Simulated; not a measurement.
Molecular dynamics of BHCl2O (part 1 of 2)

System: BHCl2O.
Method: RHF/def2-SVPD.

It belongs to a series of runs on one base structure; here: dynamics from the start. Figures and captions count atoms from 1; the log counts them from 0 in places.

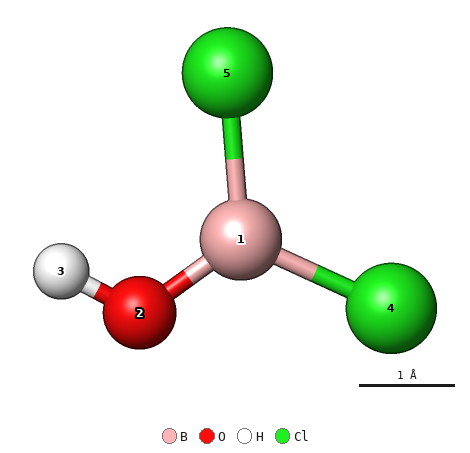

**Figure 1.** The input geometry (ball-and-stick view, seen on its broad side; atoms are numbered from 1 in the order of the input). Bond lengths as drawn: B–Cl 1.76 to 1.78 Å, B–O 1.33 Å and H–O 0.94 Å.

**Input file**
```yaml
crystal:
  periodic: [false, false, false]
  atoms:
    - { symbol: B, position_ang: [-0.015578, -0.037547, 0.002785] }
    - { symbol: O, position_ang: [-0.013671, -0.114181, 1.32697] }
    - { symbol: H, position_ang: [-0.860511, -0.157956, 1.742991] }
    - { symbol: Cl, position_ang: [1.519719, 0.048089, -0.860528] }
    - { symbol: Cl, position_ang: [-1.539459, -0.019805, -0.915118] }
basis:
  gaussian: { orbitals: def2-SVPD }
hamiltonian:
  xc: hf
md:
  timestep: 1.0
  n_steps: 150
  ensemble: nvt_langevin
  temperature: 2000.0
  initial_velocities: maxwell_boltzmann
  seed: 38170
  friction: 0.005
```

Command:
```bash
dft run input.yaml --threads 1 --pin off --max-ram 2048MiB --backend cpu --events-out ev --progress --plain --runs-dir out
```

**The program's output**
```
Engine: dft, x86_64-unknown-linux-gnu
Functional definition: HF
  exchange = exact_x
  correlation = 0
1070 factors; integrals over basis functions are off by at most 3.6e-4 eV
mean field evaluation 1: about -27724.0069 eV, gradient 3.3e1 eV
mean field evaluation 2: about -27724.0942 eV, gradient 3.4e1 eV
mean field evaluation 4: about -27726.4246 eV, gradient 2.5e0 eV
mean field evaluation 8: about -27726.4567 eV, gradient 1.9e-4 eV
mean field -27726.45674405 eV, -1018.9284916766 hartree, gradient 1.6e-5 eV, S^2 0.000000; 0 other end points of the search recorded, 0 dependent functions left out
the calculation of the forces begins
reference -27726.45674405 eV, -1018.9284916766 hartree; 24, 24 occupied and 81, 81 virtual orbitals, 1070 factors
md step     0: t =     0.00 fs  T =  1600.0 K  F+E_penalty+E_count = -27726.45674405 eV  E_kin = 1.034080 eV  (34 SCF iters)
these checks for a lower state are left out or cut short: starts, cluster_reference, orbital_swaps, neighbouring_geometries, increment
1070 factors; integrals over basis functions are off by at most 4.6e-4 eV
mean field evaluation 16: about -27726.3534 eV, gradient 5.2e-3 eV
mean field -27726.35337570 eV, -1018.9246929597 hartree, gradient 4.7e-5 eV, S^2 0.000000; 0 other end points of the search recorded, 0 dependent functions left out
the calculation of the forces begins
reference -27726.35337570 eV, -1018.9246929597 hartree; 24, 24 occupied and 81, 81 virtual orbitals, 1070 factors
md step     1: t =     1.00 fs  T =  1640.3 K  F+E_penalty+E_count = -27726.35337570 eV  E_kin = 1.060134 eV  (33 SCF iters)
[... from here on the SCF iterations and repeated set-up lines of each step are left out, up to the last step ...]
md step     2: t =     2.00 fs  T =  1399.0 K  F+E_penalty+E_count = -27726.18374958 eV  E_kin = 0.904173 eV  (34 SCF iters)
md step     3: t =     3.00 fs  T =  1246.4 K  F+E_penalty+E_count = -27726.12295602 eV  E_kin = 0.805563 eV  (34 SCF iters)
md step     4: t =     4.00 fs  T =  1299.9 K  F+E_penalty+E_count = -27726.15420138 eV  E_kin = 0.840105 eV  (34 SCF iters)
md step     5: t =     5.00 fs  T =  1177.9 K  F+E_penalty+E_count = -27726.15872047 eV  E_kin = 0.761249 eV  (34 SCF iters)
md step     6: t =     6.00 fs  T =   980.7 K  F+E_penalty+E_count = -27725.99360980 eV  E_kin = 0.633825 eV  (34 SCF iters)
md step     7: t =     7.00 fs  T =   797.1 K  F+E_penalty+E_count = -27725.84251609 eV  E_kin = 0.515198 eV  (34 SCF iters)
md step     8: t =     8.00 fs  T =   734.0 K  F+E_penalty+E_count = -27725.85134752 eV  E_kin = 0.474374 eV  (34 SCF iters)
md step     9: t =     9.00 fs  T =   655.5 K  F+E_penalty+E_count = -27725.82734951 eV  E_kin = 0.423668 eV  (33 SCF iters)
md step    10: t =    10.00 fs  T =   799.1 K  F+E_penalty+E_count = -27725.73708037 eV  E_kin = 0.516450 eV  (34 SCF iters)
md step    11: t =    11.00 fs  T =   780.4 K  F+E_penalty+E_count = -27725.68010617 eV  E_kin = 0.504387 eV  (35 SCF iters)
md step    12: t =    12.00 fs  T =   904.5 K  F+E_penalty+E_count = -27725.72553595 eV  E_kin = 0.584601 eV  (34 SCF iters)
md step    13: t =    13.00 fs  T =  1105.7 K  F+E_penalty+E_count = -27725.80686960 eV  E_kin = 0.714587 eV  (33 SCF iters)
md step    14: t =    14.00 fs  T =  1093.7 K  F+E_penalty+E_count = -27725.76631980 eV  E_kin = 0.706832 eV  (34 SCF iters)
md step    15: t =    15.00 fs  T =   966.7 K  F+E_penalty+E_count = -27725.68409751 eV  E_kin = 0.624786 eV  (34 SCF iters)
md step    16: t =    16.00 fs  T =   929.3 K  F+E_penalty+E_count = -27725.72140474 eV  E_kin = 0.600587 eV  (34 SCF iters)
md step    17: t =    17.00 fs  T =   906.3 K  F+E_penalty+E_count = -27725.69211737 eV  E_kin = 0.585716 eV  (33 SCF iters)
md step    18: t =    18.00 fs  T =   584.0 K  F+E_penalty+E_count = -27725.59229100 eV  E_kin = 0.377416 eV  (34 SCF iters)
md step    19: t =    19.00 fs  T =   536.8 K  F+E_penalty+E_count = -27725.56568225 eV  E_kin = 0.346902 eV  (35 SCF iters)
md step    20: t =    20.00 fs  T =   664.1 K  F+E_penalty+E_count = -27725.63474137 eV  E_kin = 0.429214 eV  (56 SCF iters)
md step    21: t =    21.00 fs  T =   675.7 K  F+E_penalty+E_count = -27725.71004910 eV  E_kin = 0.436699 eV  (34 SCF iters)
md step    22: t =    22.00 fs  T =   687.9 K  F+E_penalty+E_count = -27725.67976791 eV  E_kin = 0.444589 eV  (34 SCF iters)
md step    23: t =    23.00 fs  T =   747.1 K  F+E_penalty+E_count = -27725.68964336 eV  E_kin = 0.482860 eV  (34 SCF iters)
md step    24: t =    24.00 fs  T =   835.5 K  F+E_penalty+E_count = -27725.81126880 eV  E_kin = 0.539963 eV  (34 SCF iters)
md step    25: t =    25.00 fs  T =   871.5 K  F+E_penalty+E_count = -27725.82521553 eV  E_kin = 0.563251 eV  (33 SCF iters)
md step    26: t =    26.00 fs  T =   894.7 K  F+E_penalty+E_count = -27725.76649966 eV  E_kin = 0.578234 eV  (34 SCF iters)
md step    27: t =    27.00 fs  T =   951.7 K  F+E_penalty+E_count = -27725.79396454 eV  E_kin = 0.615085 eV  (34 SCF iters)
md step    28: t =    28.00 fs  T =  1095.7 K  F+E_penalty+E_count = -27725.93693360 eV  E_kin = 0.708155 eV  (34 SCF iters)
md step    29: t =    29.00 fs  T =  1251.7 K  F+E_penalty+E_count = -27726.04981920 eV  E_kin = 0.808958 eV  (34 SCF iters)
md step    30: t =    30.00 fs  T =  1322.6 K  F+E_penalty+E_count = -27726.03455145 eV  E_kin = 0.854800 eV  (34 SCF iters)
md step    31: t =    31.00 fs  T =  1408.1 K  F+E_penalty+E_count = -27726.13816278 eV  E_kin = 0.910047 eV  (33 SCF iters)
md step    32: t =    32.00 fs  T =  1503.6 K  F+E_penalty+E_count = -27726.28656047 eV  E_kin = 0.971788 eV  (33 SCF iters)
md step    33: t =    33.00 fs  T =  1448.9 K  F+E_penalty+E_count = -27726.25239260 eV  E_kin = 0.936437 eV  (33 SCF iters)
md step    34: t =    34.00 fs  T =  1366.2 K  F+E_penalty+E_count = -27726.15981712 eV  E_kin = 0.882990 eV  (33 SCF iters)
md step    35: t =    35.00 fs  T =  1179.0 K  F+E_penalty+E_count = -27726.14673876 eV  E_kin = 0.761974 eV  (33 SCF iters)
md step    36: t =    36.00 fs  T =  1485.2 K  F+E_penalty+E_count = -27726.20399642 eV  E_kin = 0.959905 eV  (34 SCF iters)
md step    37: t =    37.00 fs  T =  1547.8 K  F+E_penalty+E_count = -27726.15864310 eV  E_kin = 1.000370 eV  (33 SCF iters)
md step    38: t =    38.00 fs  T =  1114.7 K  F+E_penalty+E_count = -27725.92569939 eV  E_kin = 0.720442 eV  (33 SCF iters)
md step    39: t =    39.00 fs  T =   750.0 K  F+E_penalty+E_count = -27725.76322149 eV  E_kin = 0.484710 eV  (33 SCF iters)
md step    40: t =    40.00 fs  T =   650.0 K  F+E_penalty+E_count = -27725.73914597 eV  E_kin = 0.420076 eV  (33 SCF iters)
md step    41: t =    41.00 fs  T =   604.8 K  F+E_penalty+E_count = -27725.68626057 eV  E_kin = 0.390906 eV  (34 SCF iters)
md step    42: t =    42.00 fs  T =   530.7 K  F+E_penalty+E_count = -27725.63566453 eV  E_kin = 0.342981 eV  (33 SCF iters)
md step    43: t =    43.00 fs  T =   546.2 K  F+E_penalty+E_count = -27725.69616572 eV  E_kin = 0.353008 eV  (35 SCF iters)
md step    44: t =    44.00 fs  T =   832.8 K  F+E_penalty+E_count = -27725.88913491 eV  E_kin = 0.538260 eV  (33 SCF iters)
md step    45: t =    45.00 fs  T =  1116.7 K  F+E_penalty+E_count = -27726.09752961 eV  E_kin = 0.721692 eV  (33 SCF iters)
md step    46: t =    46.00 fs  T =  1233.7 K  F+E_penalty+E_count = -27726.17904374 eV  E_kin = 0.797338 eV  (33 SCF iters)
md step    47: t =    47.00 fs  T =  1337.7 K  F+E_penalty+E_count = -27726.22866099 eV  E_kin = 0.864535 eV  (32 SCF iters)
md step    48: t =    48.00 fs  T =  1418.7 K  F+E_penalty+E_count = -27726.29944026 eV  E_kin = 0.916900 eV  (32 SCF iters)
md step    49: t =    49.00 fs  T =  1198.7 K  F+E_penalty+E_count = -27726.19423254 eV  E_kin = 0.774731 eV  (32 SCF iters)
md step    50: t =    50.00 fs  T =   873.1 K  F+E_penalty+E_count = -27726.03150968 eV  E_kin = 0.564270 eV  (33 SCF iters)
md step    51: t =    51.00 fs  T =   716.8 K  F+E_penalty+E_count = -27725.98926155 eV  E_kin = 0.463282 eV  (33 SCF iters)
md step    52: t =    52.00 fs  T =   879.8 K  F+E_penalty+E_count = -27726.07456951 eV  E_kin = 0.568584 eV  (34 SCF iters)
md step    53: t =    53.00 fs  T =   936.4 K  F+E_penalty+E_count = -27726.06604223 eV  E_kin = 0.605224 eV  (33 SCF iters)
md step    54: t =    54.00 fs  T =   814.7 K  F+E_penalty+E_count = -27725.92016780 eV  E_kin = 0.526546 eV  (55 SCF iters)
md step    55: t =    55.00 fs  T =   934.0 K  F+E_penalty+E_count = -27726.03033908 eV  E_kin = 0.603649 eV  (33 SCF iters)
md step    56: t =    56.00 fs  T =  1096.5 K  F+E_penalty+E_count = -27726.13844977 eV  E_kin = 0.708667 eV  (34 SCF iters)
md step    57: t =    57.00 fs  T =   953.5 K  F+E_penalty+E_count = -27726.07395910 eV  E_kin = 0.616243 eV  (33 SCF iters)
md step    58: t =    58.00 fs  T =   973.2 K  F+E_penalty+E_count = -27726.03865270 eV  E_kin = 0.629008 eV  (34 SCF iters)
md step    59: t =    59.00 fs  T =  1060.0 K  F+E_penalty+E_count = -27726.11452233 eV  E_kin = 0.685103 eV  (34 SCF iters)
md step    60: t =    60.00 fs  T =  1256.8 K  F+E_penalty+E_count = -27726.18395325 eV  E_kin = 0.812246 eV  (33 SCF iters)
md step    61: t =    61.00 fs  T =  1102.9 K  F+E_penalty+E_count = -27726.08142322 eV  E_kin = 0.712814 eV  (34 SCF iters)
md step    62: t =    62.00 fs  T =  1038.7 K  F+E_penalty+E_count = -27725.99937982 eV  E_kin = 0.671340 eV  (34 SCF iters)
md step    63: t =    63.00 fs  T =  1079.0 K  F+E_penalty+E_count = -27726.10923246 eV  E_kin = 0.697342 eV  (34 SCF iters)
md step    64: t =    64.00 fs  T =  1108.8 K  F+E_penalty+E_count = -27726.07207719 eV  E_kin = 0.716647 eV  (33 SCF iters)
md step    65: t =    65.00 fs  T =   911.5 K  F+E_penalty+E_count = -27725.93418873 eV  E_kin = 0.589100 eV  (34 SCF iters)
md step    66: t =    66.00 fs  T =   919.0 K  F+E_penalty+E_count = -27725.88185168 eV  E_kin = 0.593958 eV  (33 SCF iters)
md step    67: t =    67.00 fs  T =   872.5 K  F+E_penalty+E_count = -27725.94925010 eV  E_kin = 0.563912 eV  (34 SCF iters)
md step    68: t =    68.00 fs  T =   901.7 K  F+E_penalty+E_count = -27726.01794122 eV  E_kin = 0.582773 eV  (34 SCF iters)
md step    69: t =    69.00 fs  T =   974.1 K  F+E_penalty+E_count = -27725.97062778 eV  E_kin = 0.629556 eV  (34 SCF iters)
md step    70: t =    70.00 fs  T =   893.3 K  F+E_penalty+E_count = -27725.90261676 eV  E_kin = 0.577344 eV  (34 SCF iters)
md step    71: t =    71.00 fs  T =   934.7 K  F+E_penalty+E_count = -27725.93656064 eV  E_kin = 0.604067 eV  (33 SCF iters)
md step    72: t =    72.00 fs  T =  1017.6 K  F+E_penalty+E_count = -27725.92757723 eV  E_kin = 0.657665 eV  (34 SCF iters)
md step    73: t =    73.00 fs  T =   883.0 K  F+E_penalty+E_count = -27725.83573093 eV  E_kin = 0.570684 eV  (34 SCF iters)
md step    74: t =    74.00 fs  T =   769.6 K  F+E_penalty+E_count = -27725.79214074 eV  E_kin = 0.497380 eV  (34 SCF iters)
md step    75: t =    75.00 fs  T =   918.7 K  F+E_penalty+E_count = -27725.86707495 eV  E_kin = 0.593787 eV  (34 SCF iters)
md step    76: t =    76.00 fs  T =  1163.0 K  F+E_penalty+E_count = -27726.00382974 eV  E_kin = 0.751653 eV  (34 SCF iters)
md step    77: t =    77.00 fs  T =  1183.9 K  F+E_penalty+E_count = -27726.05077948 eV  E_kin = 0.765185 eV  (34 SCF iters)
md step    78: t =    78.00 fs  T =  1244.7 K  F+E_penalty+E_count = -27725.99659237 eV  E_kin = 0.804447 eV  (34 SCF iters)
md step    79: t =    79.00 fs  T =  1246.9 K  F+E_penalty+E_count = -27726.01320693 eV  E_kin = 0.805856 eV  (34 SCF iters)
md step    80: t =    80.00 fs  T =  1240.9 K  F+E_penalty+E_count = -27726.07045207 eV  E_kin = 0.802016 eV  (33 SCF iters)
md step    81: t =    81.00 fs  T =  1130.1 K  F+E_penalty+E_count = -27726.00959600 eV  E_kin = 0.730366 eV  (34 SCF iters)
md step    82: t =    82.00 fs  T =   966.7 K  F+E_penalty+E_count = -27725.88078608 eV  E_kin = 0.624799 eV  (33 SCF iters)
md step    83: t =    83.00 fs  T =   967.6 K  F+E_penalty+E_count = -27725.80370198 eV  E_kin = 0.625376 eV  (34 SCF iters)
md step    84: t =    84.00 fs  T =   990.4 K  F+E_penalty+E_count = -27725.79992145 eV  E_kin = 0.640070 eV  (33 SCF iters)
md step    85: t =    85.00 fs  T =   868.2 K  F+E_penalty+E_count = -27725.76678881 eV  E_kin = 0.561131 eV  (33 SCF iters)
md step    86: t =    86.00 fs  T =   727.2 K  F+E_penalty+E_count = -27725.69117197 eV  E_kin = 0.469998 eV  (34 SCF iters)
md step    87: t =    87.00 fs  T =   753.5 K  F+E_penalty+E_count = -27725.72751046 eV  E_kin = 0.487005 eV  (56 SCF iters)
md step    88: t =    88.00 fs  T =   848.5 K  F+E_penalty+E_count = -27725.82667501 eV  E_kin = 0.548413 eV  (34 SCF iters)
md step    89: t =    89.00 fs  T =  1073.2 K  F+E_penalty+E_count = -27725.87923676 eV  E_kin = 0.693623 eV  (34 SCF iters)
md step    90: t =    90.00 fs  T =  1184.8 K  F+E_penalty+E_count = -27725.93914300 eV  E_kin = 0.765745 eV  (33 SCF iters)
md step    91: t =    91.00 fs  T =  1459.8 K  F+E_penalty+E_count = -27726.03260948 eV  E_kin = 0.943480 eV  (33 SCF iters)
md step    92: t =    92.00 fs  T =  1641.1 K  F+E_penalty+E_count = -27726.11424965 eV  E_kin = 1.060615 eV  (33 SCF iters)
md step    93: t =    93.00 fs  T =  1771.5 K  F+E_penalty+E_count = -27726.11612463 eV  E_kin = 1.144910 eV  (34 SCF iters)
md step    94: t =    94.00 fs  T =  1679.0 K  F+E_penalty+E_count = -27726.06385495 eV  E_kin = 1.085170 eV  (33 SCF iters)
md step    95: t =    95.00 fs  T =  1731.4 K  F+E_penalty+E_count = -27726.06518256 eV  E_kin = 1.118999 eV  (33 SCF iters)
md step    96: t =    96.00 fs  T =  1675.7 K  F+E_penalty+E_count = -27726.05631327 eV  E_kin = 1.083013 eV  (33 SCF iters)
md step    97: t =    97.00 fs  T =  1504.5 K  F+E_penalty+E_count = -27725.97707173 eV  E_kin = 0.972358 eV  (33 SCF iters)
md step    98: t =    98.00 fs  T =  1229.7 K  F+E_penalty+E_count = -27725.88669493 eV  E_kin = 0.794767 eV  (34 SCF iters)
md step    99: t =    99.00 fs  T =  1172.2 K  F+E_penalty+E_count = -27725.83973109 eV  E_kin = 0.757597 eV  (34 SCF iters)
md step   100: t =   100.00 fs  T =  1083.7 K  F+E_penalty+E_count = -27725.84135625 eV  E_kin = 0.700376 eV  (34 SCF iters)
md step   101: t =   101.00 fs  T =  1094.2 K  F+E_penalty+E_count = -27725.83365348 eV  E_kin = 0.707206 eV  (33 SCF iters)
md step   102: t =   102.00 fs  T =  1091.6 K  F+E_penalty+E_count = -27725.78203870 eV  E_kin = 0.705515 eV  (33 SCF iters)
md step   103: t =   103.00 fs  T =  1123.1 K  F+E_penalty+E_count = -27725.78511314 eV  E_kin = 0.725836 eV  (34 SCF iters)
md step   104: t =   104.00 fs  T =  1317.6 K  F+E_penalty+E_count = -27725.87344710 eV  E_kin = 0.851559 eV  (33 SCF iters)
md step   105: t =   105.00 fs  T =  1487.4 K  F+E_penalty+E_count = -27725.95518541 eV  E_kin = 0.961301 eV  (33 SCF iters)
md step   106: t =   106.00 fs  T =  1447.9 K  F+E_penalty+E_count = -27726.01848083 eV  E_kin = 0.935806 eV  (34 SCF iters)
md step   107: t =   107.00 fs  T =  1574.3 K  F+E_penalty+E_count = -27726.10589999 eV  E_kin = 1.017493 eV  (33 SCF iters)
md step   108: t =   108.00 fs  T =  1718.2 K  F+E_penalty+E_count = -27726.20446710 eV  E_kin = 1.110479 eV  (34 SCF iters)
md step   109: t =   109.00 fs  T =  1654.5 K  F+E_penalty+E_count = -27726.24299804 eV  E_kin = 1.069329 eV  (33 SCF iters)
md step   110: t =   110.00 fs  T =  1773.4 K  F+E_penalty+E_count = -27726.23718349 eV  E_kin = 1.146174 eV  (33 SCF iters)
md step   111: t =   111.00 fs  T =  1912.7 K  F+E_penalty+E_count = -27726.23453140 eV  E_kin = 1.236148 eV  (33 SCF iters)
md step   112: t =   112.00 fs  T =  1780.7 K  F+E_penalty+E_count = -27726.21076099 eV  E_kin = 1.150849 eV  (34 SCF iters)
md step   113: t =   113.00 fs  T =  1787.7 K  F+E_penalty+E_count = -27726.15035273 eV  E_kin = 1.155393 eV  (33 SCF iters)
md step   114: t =   114.00 fs  T =  1642.2 K  F+E_penalty+E_count = -27726.07382824 eV  E_kin = 1.061342 eV  (33 SCF iters)
md step   115: t =   115.00 fs  T =  1593.8 K  F+E_penalty+E_count = -27726.00981594 eV  E_kin = 1.030057 eV  (34 SCF iters)
md step   116: t =   116.00 fs  T =  1541.7 K  F+E_penalty+E_count = -27725.96442646 eV  E_kin = 0.996376 eV  (33 SCF iters)
md step   117: t =   117.00 fs  T =  1540.7 K  F+E_penalty+E_count = -27725.91401450 eV  E_kin = 0.995780 eV  (34 SCF iters)
md step   118: t =   118.00 fs  T =  1332.5 K  F+E_penalty+E_count = -27725.85986335 eV  E_kin = 0.861215 eV  (34 SCF iters)
md step   119: t =   119.00 fs  T =  1364.3 K  F+E_penalty+E_count = -27725.81120843 eV  E_kin = 0.881778 eV  (34 SCF iters)
md step   120: t =   120.00 fs  T =  1302.9 K  F+E_penalty+E_count = -27725.76186786 eV  E_kin = 0.842095 eV  (34 SCF iters)
md step   121: t =   121.00 fs  T =  1184.2 K  F+E_penalty+E_count = -27725.70161266 eV  E_kin = 0.765332 eV  (56 SCF iters)
md step   122: t =   122.00 fs  T =  1199.0 K  F+E_penalty+E_count = -27725.62707523 eV  E_kin = 0.774882 eV  (33 SCF iters)
md step   123: t =   123.00 fs  T =   995.2 K  F+E_penalty+E_count = -27725.55021477 eV  E_kin = 0.643179 eV  (34 SCF iters)
md step   124: t =   124.00 fs  T =   890.3 K  F+E_penalty+E_count = -27725.48732131 eV  E_kin = 0.575401 eV  (34 SCF iters)
md step   125: t =   125.00 fs  T =   792.7 K  F+E_penalty+E_count = -27725.46006028 eV  E_kin = 0.512323 eV  (34 SCF iters)
md step   126: t =   126.00 fs  T =   842.1 K  F+E_penalty+E_count = -27725.47811975 eV  E_kin = 0.544227 eV  (34 SCF iters)
md step   127: t =   127.00 fs  T =   841.6 K  F+E_penalty+E_count = -27725.54431297 eV  E_kin = 0.543931 eV  (34 SCF iters)
md step   128: t =   128.00 fs  T =   942.7 K  F+E_penalty+E_count = -27725.65218334 eV  E_kin = 0.609246 eV  (34 SCF iters)
md step   129: t =   129.00 fs  T =  1081.2 K  F+E_penalty+E_count = -27725.78205305 eV  E_kin = 0.698809 eV  (33 SCF iters)
md step   130: t =   130.00 fs  T =  1212.9 K  F+E_penalty+E_count = -27725.91764281 eV  E_kin = 0.783919 eV  (33 SCF iters)
md step   131: t =   131.00 fs  T =  1369.6 K  F+E_penalty+E_count = -27726.02941159 eV  E_kin = 0.885178 eV  (33 SCF iters)
md step   132: t =   132.00 fs  T =  1384.9 K  F+E_penalty+E_count = -27726.10189290 eV  E_kin = 0.895049 eV  (33 SCF iters)
md step   133: t =   133.00 fs  T =  1527.1 K  F+E_penalty+E_count = -27726.16616408 eV  E_kin = 0.986942 eV  (33 SCF iters)
md step   134: t =   134.00 fs  T =  1703.5 K  F+E_penalty+E_count = -27726.20747799 eV  E_kin = 1.100998 eV  (33 SCF iters)
md step   135: t =   135.00 fs  T =  1451.8 K  F+E_penalty+E_count = -27726.19856774 eV  E_kin = 0.938273 eV  (33 SCF iters)
md step   136: t =   136.00 fs  T =  1431.2 K  F+E_penalty+E_count = -27726.16828672 eV  E_kin = 0.924960 eV  (33 SCF iters)
md step   137: t =   137.00 fs  T =  1351.7 K  F+E_penalty+E_count = -27726.13347735 eV  E_kin = 0.873632 eV  (33 SCF iters)
md step   138: t =   138.00 fs  T =  1382.6 K  F+E_penalty+E_count = -27726.08713539 eV  E_kin = 0.893569 eV  (32 SCF iters)
md step   139: t =   139.00 fs  T =  1509.1 K  F+E_penalty+E_count = -27726.04084303 eV  E_kin = 0.975309 eV  (34 SCF iters)
md step   140: t =   140.00 fs  T =  1373.9 K  F+E_penalty+E_count = -27726.00430957 eV  E_kin = 0.887945 eV  (33 SCF iters)
md step   141: t =   141.00 fs  T =  1247.7 K  F+E_penalty+E_count = -27725.96868494 eV  E_kin = 0.806369 eV  (33 SCF iters)
md step   142: t =   142.00 fs  T =  1157.4 K  F+E_penalty+E_count = -27725.91467178 eV  E_kin = 0.748015 eV  (34 SCF iters)
md step   143: t =   143.00 fs  T =   948.9 K  F+E_penalty+E_count = -27725.87149040 eV  E_kin = 0.613256 eV  (34 SCF iters)
md step   144: t =   144.00 fs  T =   881.5 K  F+E_penalty+E_count = -27725.84788835 eV  E_kin = 0.569733 eV  (34 SCF iters)
md step   145: t =   145.00 fs  T =   795.2 K  F+E_penalty+E_count = -27725.80699184 eV  E_kin = 0.513955 eV  (34 SCF iters)
md step   146: t =   146.00 fs  T =   719.2 K  F+E_penalty+E_count = -27725.76541401 eV  E_kin = 0.464788 eV  (35 SCF iters)
md step   147: t =   147.00 fs  T =   771.1 K  F+E_penalty+E_count = -27725.75195328 eV  E_kin = 0.498362 eV  (34 SCF iters)
md step   148: t =   148.00 fs  T =   802.5 K  F+E_penalty+E_count = -27725.73628020 eV  E_kin = 0.518672 eV  (34 SCF iters)
md step   149: t =   149.00 fs  T =   816.3 K  F+E_penalty+E_count = -27725.69512419 eV  E_kin = 0.527604 eV  (35 SCF iters)
these checks for a lower state are left out or cut short: starts, cluster_reference, orbital_swaps, neighbouring_geometries, increment
1070 factors; integrals over basis functions are off by at most 3.4e-4 eV
mean field -27725.67100779 eV, -1018.8996164016 hartree, gradient 4.9e-5 eV, S^2 0.000000; 0 other end points of the search recorded, 0 dependent functions left out
the calculation of the forces begins
reference -27725.67100779 eV, -1018.8996164016 hartree; 24, 24 occupied and 81, 81 virtual orbitals, 1070 factors
1070 factors; integrals over basis functions are off by at most 3.4e-4 eV
mean field -27725.67100779 eV, -1018.8996164016 hartree, gradient 5.0e-5 eV, S^2 0.000000; 1 other end points of the search recorded, 0 dependent functions left out
the calculation of the forces begins
reference -27725.67100779 eV, -1018.8996164016 hartree; 24, 24 occupied and 81, 81 virtual orbitals, 1070 factors
md step   150: t =   150.00 fs  T =   747.0 K  F+E_penalty+E_count = -27725.67100779 eV  E_kin = 0.482785 eV  (56 SCF iters)
```

Cost: the run behind this (5 atoms in its input) took 2 min on one thread of AMD EPYC 9R45 (Zen 5), with a peak memory of 0.22 GiB. The host was shared with other jobs. The program was a development build.
